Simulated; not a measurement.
## Run report: RbGdO2, geometry relaxation (part 1 of 2)

System: RbGdO2 (R-3m, 4 atoms in the cell).
Method: DFT PBEsol, scalar-relativistic, plane waves, PAW, spin-polarised.

The structure was built on a prototype by a generator; it need not be a known phase.

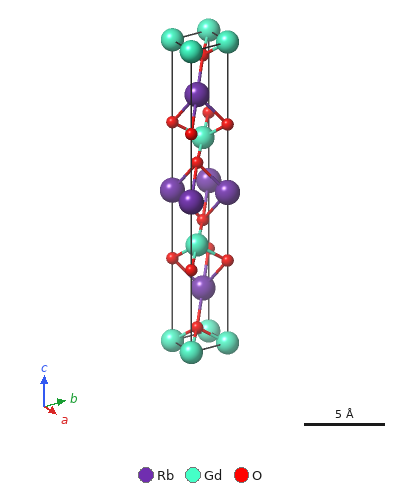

Fig. 1: The starting structure (ball-and-stick view of the cell 3 times as large as that of the calculation, set on its symmetry axes, seen slightly off an axis). An atom can appear more than once, as a periodic image.

Key numbers

```csv
quantity,value
outcome,converged
space group (tolerance 0.01 Å),R-3m (166)
electrons treated,39
free energy,−13572.3548 eV
Fermi energy,10.790 eV
gap on the k-point mesh,2.89 eV
net moment of the cell,7.00 μB
integrated absolute moment,7.01 μB
pressure,0.01 GPa
final volume,69.17 Å³
largest force (length of the vector) at the end,under 0.001 eV/Å
final cell,"a = 6.766 Å, b = 6.766 Å, c = 6.766 Å, α = 30.14°, β = 30.14°, γ = 30.14°"
hardware,"8 threads of Arm Neoverse V1, 24 GiB of memory available, shared host"
wall time,15 s (CPU time 1.8 min)
peak memory,0.65 GiB
```

Notes

The electronic state found may not be the lowest one. Semilocal DFT without U tends to delocalise the f electrons of such compounds and to underestimate the gap.

The input
```yaml
crystal:
  lattice:
    - [1.7579381355, 1.0149460574, 6.4598835362]
    - [-1.7579381355, 1.0149460574, 6.4598835362]
    - [0.0, -2.0298921098, 6.459883537]
  atoms:
    - { symbol: Rb, position: [0.5, 0.5, 0.5] }
    - { symbol: Gd, position: [0.0, 0.0, 0.0], spin: 7.47 }
    - { symbol: O, position: [0.2737985316, 0.2737985316, 0.2737985316] }
    - { symbol: O, position: [0.7262014684, 0.7262014684, 0.7262014684] }
basis:
  ecutwfc: 420
kpoints:
  mp_grid: { grid: [9, 9, 9] }
hamiltonian:
  xc: pbesol
scf:
  occupations: { method: gaussian, width: 0.02 }
  lower_state_search: "off"
output:
  forces: true
  stress: true
  eigenvalues: true
  populations: true
  hubbard: { sites: [{ species: Gd, l: f }] }
  write_density: true
  write_potential: true
  elf: true
  volumetric_format: npy
magnetization:
  spin_polarized: true
relax:
  adjacent_minimum: "off"
  f_tol: 0.005
  max_steps: 80
  cell: { stress_tol: 0.05 }
```

Run as:
```bash
dft run input.yaml --threads 8 --pin off --max-ram 14336MiB --backend cpu --events-out ev --progress --plain --runs-dir out
```

The program's output
```
basis.fft_grid_basis auto: the FFT boxes are laid along the combinations [[1, -1, 0], [0, 1, 0], [0, -1, 1]] of the cell's own vectors, 3.516, 6.771 and 3.516 Å long. The dense box has 24×48×24 points. Along the cell's own vectors, as sized, it would have 48×48×48, 4.00 times as many. Of the 12 symmetry operations that the crystal satisfies within crystal.symmetry.tolerance (time reversal apart; of a slab, those that keep its plane) the dense box along the cell's own vectors carries 12, and the one as laid loses 8 of those. basis.fft_grid_basis: typed keeps the cell's own vectors: state it where this run's energies or levels are differenced outside the engine with another run's, or held beside a run that keeps those vectors. Those combinations have planes normal to reciprocal vector 3, as the cell's own vectors have. Each planar average written beside output.write_density, output.write_potential has a row for each plane of the box: 24. The volumetric files lie along those combinations, not along the cell's own vectors: a cube or XSF file states them, and fields.json those of NumPy files.
Gd: projections on atomic orbitals take those of the free atom [Kr 4d10] 4f7 5s2 5p6 5d1 6s2, of charge +0.00 (hamiltonian.pseudopotentials.projection_atoms); the dataset's partial waves leave at most 2.5e-4 of an orbital's norm unspanned inside its sphere
Engine: dft, aarch64-unknown-linux-gnu
Pseudopotentials: kind: paw
Pseudopotential: Rb, paw, valence charge 9, recommended cutoff 420 eV (normal), Rb.paw
Pseudopotential: Gd, paw, valence charge 18, recommended cutoff 420 eV (normal), Gd.paw
Pseudopotential: O, paw, valence charge 6, recommended cutoff 420 eV (normal), O.paw
Functional definition: PBEsol
  exchange = pbesol_x
  correlation = pbesol_c
Crystal: 4 atoms, lattice volume = 69.155 Å³
Basis set: ecut = 420 eV, 1329 PW (Γ), FFT grids on a1−a2, a2, −a2+a3, exchange–correlation on 48×96×48 points (8 copies of the dense FFT grid, shifted against one another)
Bands: 28, of which v1, the nominal top of the filled ones, is band 20 counted from 1 (19 counted from 0)
Symmetry: 12 space group operations
Space group: R-3m (ITA 166), of the structure as read, at distance tolerance 4.1e-5 Å
Magnetic group: BNS 166.97 (UNI 1327), of the structure as read, at distance tolerance 4.1e-5 Å
k-points: 85 of 729
Non-local potential: Rb, projectors of the file, l = 0: 3, l = 1: 2, l = 2: 2
Non-local potential: Gd, projectors of the file, l = 0: 3, l = 1: 2, l = 2: 2, l = 3: 3
Non-local potential: O, projectors of the file, l = 0: 2, l = 1: 2, l = 2: 1
PAW form: soft (Blöchl's): semilocal exchange-correlation on the pseudo side does not see the compensation charge
PAW frozen core: Rb, regenerated for the run's functional, and the local potential with it (the file was generated under x = pbe(κ = 0.804, μ = 0.2195149727645171), c = pbe(β = 0.06672455060314922))
PAW frozen core: Gd, regenerated for the run's functional, and the local potential with it (the file was generated under x = pbe(κ = 0.804, μ = 0.2195149727645171), c = pbe(β = 0.06672455060314922))
PAW frozen core: O, regenerated for the run's functional, and the local potential with it (the file was generated under x = pbe(κ = 0.804, μ = 0.2195149727645171), c = pbe(β = 0.06672455060314922))
PAW one-centre angular grid: Rb, 110 points (default); XC on 64 Gauss nodes
PAW one-centre angular grid: Gd, 590 points (default); XC on 64 Gauss nodes
PAW one-centre angular grid: O, 110 points (default); XC on 64 Gauss nodes
Initial density: superposition of atomic densities (chi_scale 0.1, normalization cell, long waves kept (reshape's long-wave potential 0.13 eV rms))
Starting moments: Σ|m| = 7.47 μB on 1 of 4 sites
Initial wavefunctions: pseudopotential atomic-orbital guess
Functional: x = pbesol(κ = 0.804, μ = 0.12345679012345678), c = pbesol(β = 0.046)
SCF iter   1: F=—  HF=-13570.137077 eV  |F-HF|=—  |Δ(HF+E_count)|=         —  Δρ=1.74e-1 (↑1.74e-1 ↓1.44e-1)  dr2=9.43e0  dr2_m=1.40e1  M=7.000 μB ∫|m|=7.000 μB  β_m=1.00  ethr=3.10e-3  ⟨swp⟩=6.8  Hψ=22543  notcnv=0
preconditioner: auto → Resta (q_TF=auto, 2.480 Å⁻¹)  ε∞=6.2  [insulator: Δε(μ)=0.197 eV  Ē_g=11.639 eV  σ=0.020 eV  W_gap=1.00  n_scr=22 (ndim 8)  ℏωp=26.4 eV  f_vac=0.000  D(μ)=0.00/eV (n_scr^D=0)  ε∞_Penn≈6.2]
spin=Collinear: Resta preconditioning applied to the charge; magnetization (m = ρ↑ − ρ↓) channel mixes plain (no charge-response kernel on spin).
SCF iter   2: F=—  HF=-13568.390623 eV  |F-HF|=—  |Δ(HF+E_count)|=    1.75e0  Δρ=5.99e-2 (↑3.27e-2 ↓5.99e-2)  dr2=6.93e-1  dr2_m=1.24e0  M=7.000 μB ∫|m|=7.015 μB  β_m=1.00  ethr=3.10e-3  ⟨swp⟩=3.5  Hψ=12131  notcnv=0  defer=376
SCF iter   3: F=—  HF=-13569.025172 eV  |F-HF|=—  |Δ(HF+E_count)|=   6.35e-1  Δρ=1.28e-2 (↑1.13e-2 ↓1.28e-2)  dr2=2.63e-1  dr2_m=6.23e-3  M=7.000 μB ∫|m|=7.005 μB  β_m=1.00  ethr=1.78e-3  ⟨swp⟩=2.9  Hψ=8493  notcnv=0  defer=376
SCF iter   4: F=—  HF=-13570.771178 eV  |F-HF|=—  |Δ(HF+E_count)|=    1.75e0  Δρ=3.82e-3 (↑3.82e-3 ↓3.63e-3)  dr2=3.86e-2  dr2_m=2.44e-4  M=7.000 μB ∫|m|=7.000 μB  β_m=0.30  ethr=6.74e-4  ⟨swp⟩=2.6  Hψ=10095  notcnv=0  defer=376
Mixer restart at iter 4: flushing history
spin-set hold released at iteration 4 (site moments contracting): the magnetisation degrees of freedom join the quasi-Newton model from the next iteration; the mixer history was flushed
SCF iter   5: F=—  HF=-13571.567447 eV  |F-HF|=—  |Δ(HF+E_count)|=   7.96e-1  Δρ=2.85e-3 (↑2.85e-3 ↓2.72e-3)  dr2=2.24e-2  dr2_m=2.76e-4  M=7.000 μB ∫|m|=7.003 μB  β_m=0.63  ethr=9.90e-5  ⟨swp⟩=2.8  Hψ=9483  notcnv=0  defer=376
SCF iter   6: F=—  HF=-13572.380030 eV  |F-HF|=—  |Δ(HF+E_count)|=   8.13e-1  Δρ=5.77e-3 (↑4.06e-3 ↓5.77e-3)  dr2=5.82e-2  dr2_m=6.01e-4  M=7.000 μB ∫|m|=7.001 μB  β_m=0.50  ethr=5.75e-5  ⟨swp⟩=3.1  Hψ=10117  notcnv=0  defer=376
SCF iter   7: F=—  HF=-13572.353938 eV  |F-HF|=—  |Δ(HF+E_count)|=   2.61e-2  Δρ=1.13e-3 (↑1.13e-3 ↓8.55e-4)  dr2=1.34e-3  dr2_m=3.67e-4  M=7.000 μB ∫|m|=7.009 μB  β_m=0.72  ethr=5.75e-5  ⟨swp⟩=3.3  Hψ=10408  notcnv=0  defer=376
SCF iter   8: F=—  HF=-13572.354508 eV  |F-HF|=—  |Δ(HF+E_count)|=   5.70e-4  Δρ=5.86e-4 (↑5.86e-4 ↓3.99e-4)  dr2=4.14e-4  dr2_m=5.23e-5  M=7.000 μB ∫|m|=7.010 μB  β_m=0.86  ethr=3.44e-6  ⟨swp⟩=2.3  Hψ=7581  notcnv=0  defer=375
SCF iter   9: F=—  HF=-13572.354804 eV  |F-HF|=—  |Δ(HF+E_count)|=   2.97e-4  Δρ=2.81e-4 (↑2.78e-4 ↓2.81e-4)  dr2=2.02e-4  dr2_m=4.37e-7  M=7.000 μB ∫|m|=7.010 μB  β_m=0.75  ethr=1.06e-6  ⟨swp⟩=2.0  Hψ=8238  notcnv=0  defer=376
SCF iter  10: F=—  HF=-13572.354793 eV  |F-HF|=—  |Δ(HF+E_count)|=   1.12e-5  Δρ=6.71e-5 (↑6.71e-5 ↓6.23e-5)  dr2=1.31e-5  dr2_m=7.57e-8  M=7.000 μB ∫|m|=7.011 μB  β_m=0.88  ethr=5.18e-7  ⟨swp⟩=2.0  Hψ=7478  notcnv=0  defer=376
SCF iter  11: F=—  HF=-13572.354798 eV  |F-HF|=—  |Δ(HF+E_count)|=   5.08e-6  Δρ=1.01e-5 (↑9.22e-6 ↓1.01e-5)  dr2=3.26e-7  dr2_m=8.09e-9  M=7.000 μB ∫|m|=7.011 μB  β_m=0.94  ethr=3.36e-8  ⟨swp⟩=2.0  Hψ=7916  notcnv=0  defer=376
iter 12 did not close the SCF: its close was put off until two iterations running show no level that it waits for move by more than its bar (scf_convergence_deferred on its scf_iter line)
SCF iter  12: F=-13572.354799 eV  HF=-13572.354799 eV  |F-HF|=2.52e-8  |Δ(HF+E_count)|=   4.12e-7  Δρ=4.63e-6 (↑2.96e-6 ↓4.63e-6)  dr2=4.20e-8  dr2_m=1.36e-9  M=7.000 μB ∫|m|=7.011 μB  β_m=0.97  ethr=2.56e-10  ⟨swp⟩=16.3  Hψ=38848  notcnv=0
iter 13 did not close the SCF: its close was put off until two iterations running show no level that it waits for move by more than its bar (scf_convergence_deferred on its scf_iter line)
SCF iter  13: F=-13572.354799 eV  HF=-13572.354799 eV  |F-HF|=1.10e-9  |Δ(HF+E_count)|=   3.37e-8  Δρ=6.63e-7 (↑6.36e-7 ↓6.63e-7)  dr2=1.53e-9  dr2_m=2.73e-12  M=7.000 μB ∫|m|=7.011 μB  β_m=0.98  ethr=1.08e-10  ⟨swp⟩=6.2  Hψ=28229  notcnv=0
SCF iter  14: F=-13572.354799 eV  HF=-13572.354799 eV  |F-HF|=3.64e-11  |Δ(HF+E_count)|=   1.37e-9  Δρ=2.38e-7 (↑1.83e-7 ↓2.38e-7)  dr2=1.32e-10  dr2_m=1.27e-12  M=7.000 μB ∫|m|=7.011 μB  ethr=3.91e-12  ⟨swp⟩=5.1  Hψ=24572  notcnv=0
SCF 1 converged in 14 iterations: F = -13572.354799 eV  dr2 = 1.32e-10
  greatest PAW one-centre occupation: 0.999 electrons in one spin orbital (limit 2), on the Gd atom at site 1 (counted from 0), in its partial waves of l = 0
relax step   1: F+E_penalty+E_count = -13572.35479871 eV  Δ(F+E_penalty+E_count) = +0.000e0 eV  max|allowed force component| = 1.034e-3 eV/Å  Δτ_max = 0.0000 Å  P = +0.039 GPa  Ω = 69.155 Å³  (14 SCF iters, dr2 threshold 1.00e-7 eV, accepted)
Crystal: 4 atoms, lattice volume = 69.193 Å³
Initial density: handed on by an earlier stage of this run
Starting moments: Σ|m| = 7.47 μB on 1 of 4 sites; this step starts from the density that it was given
Initial wavefunctions: those handed on with the density
iter 1 solved again at ethr=7.46e-8 eV; its pass at ethr=3.10e-3 eV (dr2=2.91e-5 eV) is discarded
SCF iter   1: F=—  HF=-13572.354638 eV  |F-HF|=—  |Δ(HF+E_count)|=         —  Δρ=4.15e-4 (↑3.65e-4 ↓4.15e-4)  dr2=1.77e-5  dr2_m=8.91e-5  M=7.000 μB ∫|m|=7.010 μB  β_m=0.30  ethr=7.46e-8  ⟨swp⟩=3.0  Hψ=30363  notcnv=0
preconditioner: auto → Resta (q_TF=auto, 2.480 Å⁻¹)  ε∞=5.0  [insulator: Δε(μ)=2.892 eV  Ē_g=13.596 eV  σ=0.020 eV  W_gap=1.00  n_scr=22 (ndim 8)  ℏωp=27.2 eV  f_vac=0.023  D(μ)=0.00/eV (n_scr^D=0)  ε∞_Penn≈5.0]
spin=Collinear: Resta preconditioning applied to the charge; magnetization (m = ρ↑ − ρ↓) channel mixes plain (no charge-response kernel on spin).
SCF iter   2: F=—  HF=-13572.354659 eV  |F-HF|=—  |Δ(HF+E_count)|=   2.18e-5  Δρ=2.99e-4 (↑2.64e-4 ↓2.99e-4)  dr2=8.97e-6  dr2_m=4.66e-5  M=7.000 μB ∫|m|=7.010 μB  β_m=0.65  ethr=4.54e-8  ⟨swp⟩=2.1  Hψ=5477  notcnv=0
SCF iter   3: F=—  HF=-13572.354685 eV  |F-HF|=—  |Δ(HF+E_count)|=   2.53e-5  Δρ=1.39e-5 (↑1.39e-5 ↓1.31e-5)  dr2=5.10e-7  dr2_m=2.63e-8  M=7.000 μB ∫|m|=7.010 μB  β_m=0.58  ethr=2.30e-8  ⟨swp⟩=2.0  Hψ=8075  notcnv=0
SCF iter   4: F=—  HF=-13572.354685 eV  |F-HF|=—  |Δ(HF+E_count)|=   1.35e-7  Δρ=7.61e-6 (↑6.51e-6 ↓7.61e-6)  dr2=1.60e-7  dr2_m=5.46e-9  M=7.000 μB ∫|m|=7.010 μB  β_m=0.71  ethr=1.31e-9  ⟨swp⟩=2.3  Hψ=7874  notcnv=0
SCF iter   5: F=—  HF=-13572.354685 eV  |F-HF|=—  |Δ(HF+E_count)|=   3.22e-8  Δρ=5.06e-6 (↑5.06e-6 ↓4.70e-6)  dr2=6.33e-8  dr2_m=4.17e-10  M=7.000 μB ∫|m|=7.010 μB  β_m=0.67  ethr=4.10e-10  ⟨swp⟩=2.1  Hψ=7123  notcnv=0
SCF iter   6: F=-13572.354685 eV  HF=-13572.354685 eV  |F-HF|=2.01e-9  |Δ(HF+E_count)|=  8.39e-10  Δρ=1.52e-6 (↑1.30e-6 ↓1.52e-6)  dr2=9.02e-9  dr2_m=8.36e-11  M=7.000 μB ∫|m|=7.010 μB  ethr=7.18e-11  ⟨swp⟩=8.6  Hψ=27662  notcnv=0
SCF 2 converged in 6 iterations: F = -13572.354685 eV  dr2 = 9.02e-9
relax step   2: F+E_penalty+E_count = -13572.35468461 eV  Δ(F+E_penalty+E_count) = +1.141e-4 eV  max|allowed force component| = 9.364e-3 eV/Å  Δτ_max = 0.0011 Å  P = -0.028 GPa  Ω = 69.193 Å³  energy of the carried Pulay correction = -8.468e-5 eV  (6 SCF iters, dr2 threshold 2.80e-8 eV, rejected (line search))
Crystal: 4 atoms, lattice volume = 69.166 Å³
iter 1 solved again at ethr=2.68e-8 eV; its pass at ethr=3.10e-3 eV (dr2=1.04e-5 eV) is discarded
SCF iter   1: F=—  HF=-13572.354808 eV  |F-HF|=—  |Δ(HF+E_count)|=         —  Δρ=2.30e-4 (↑2.02e-4 ↓2.30e-4)  dr2=7.11e-6  dr2_m=2.64e-5  M=7.000 μB ∫|m|=7.011 μB  β_m=0.30  ethr=2.68e-8  ⟨swp⟩=3.0  Hψ=29914  notcnv=0
preconditioner: auto → Resta (q_TF=auto, 2.480 Å⁻¹)  ε∞=5.0  [insulator: Δε(μ)=2.891 eV  Ē_g=13.599 eV  σ=0.020 eV  W_gap=1.00  n_scr=22 (ndim 8)  ℏωp=27.2 eV  f_vac=0.023  D(μ)=0.00/eV (n_scr^D=0)  ε∞_Penn≈5.0]
spin=Collinear: Resta preconditioning applied to the charge; magnetization (m = ρ↑ − ρ↓) channel mixes plain (no charge-response kernel on spin).
SCF iter   2: F=—  HF=-13572.354813 eV  |F-HF|=—  |Δ(HF+E_count)|=   5.30e-6  Δρ=1.65e-4 (↑1.46e-4 ↓1.65e-4)  dr2=3.47e-6  dr2_m=1.38e-5  M=7.000 μB ∫|m|=7.011 μB  β_m=0.65  ethr=1.82e-8  ⟨swp⟩=1.8  Hψ=6658  notcnv=0
SCF iter   3: F=—  HF=-13572.354821 eV  |F-HF|=—  |Δ(HF+E_count)|=   7.79e-6  Δρ=8.48e-6 (↑8.48e-6 ↓8.36e-6)  dr2=1.82e-7  dr2_m=1.22e-8  M=7.000 μB ∫|m|=7.011 μB  β_m=0.59  ethr=8.90e-9  ⟨swp⟩=2.0  Hψ=8075  notcnv=0
SCF iter   4: F=—  HF=-13572.354821 eV  |F-HF|=—  |Δ(HF+E_count)|=   5.17e-8  Δρ=4.56e-6 (↑4.02e-6 ↓4.56e-6)  dr2=5.44e-8  dr2_m=1.95e-9  M=7.000 μB ∫|m|=7.011 μB  β_m=0.70  ethr=4.68e-10  ⟨swp⟩=2.2  Hψ=7901  notcnv=0
SCF iter   5: F=—  HF=-13572.354821 eV  |F-HF|=—  |Δ(HF+E_count)|=   5.53e-9  Δρ=3.04e-6 (↑3.04e-6 ↓2.77e-6)  dr2=2.21e-8  dr2_m=1.30e-10  M=7.000 μB ∫|m|=7.011 μB  β_m=0.64  ethr=1.40e-10  ⟨swp⟩=2.0  Hψ=7182  notcnv=0
SCF iter   6: F=—  HF=-13572.354821 eV  |F-HF|=—  |Δ(HF+E_count)|=   1.90e-9  Δρ=7.60e-7 (↑6.62e-7 ↓7.60e-7)  dr2=2.53e-9  dr2_m=4.17e-11  M=7.000 μB ∫|m|=7.011 μB  β_m=0.72  ethr=5.67e-11  ⟨swp⟩=2.0  Hψ=6916  notcnv=0
SCF iter   7: F=—  HF=-13572.354821 eV  |F-HF|=—  |Δ(HF+E_count)|=  3.86e-10  Δρ=2.42e-7 (↑2.42e-7 ↓2.39e-7)  dr2=2.52e-10  dr2_m=7.11e-12  M=7.000 μB ∫|m|=7.011 μB  β_m=0.86  ethr=6.48e-12  ⟨swp⟩=2.0  Hψ=6568  notcnv=0
SCF iter   8: F=-13572.354821 eV  HF=-13572.354821 eV  |F-HF|=1.09e-11  |Δ(HF+E_count)|=  1.53e-10  Δρ=5.17e-8 (↑5.17e-8 ↓5.11e-8)  dr2=8.86e-12  dr2_m=1.96e-13  M=7.000 μB ∫|m|=7.011 μB  ethr=1.00e-12  ⟨swp⟩=5.1  Hψ=24411  notcnv=0
SCF 3 converged in 8 iterations: F = -13572.354821 eV  dr2 = 8.86e-12
```
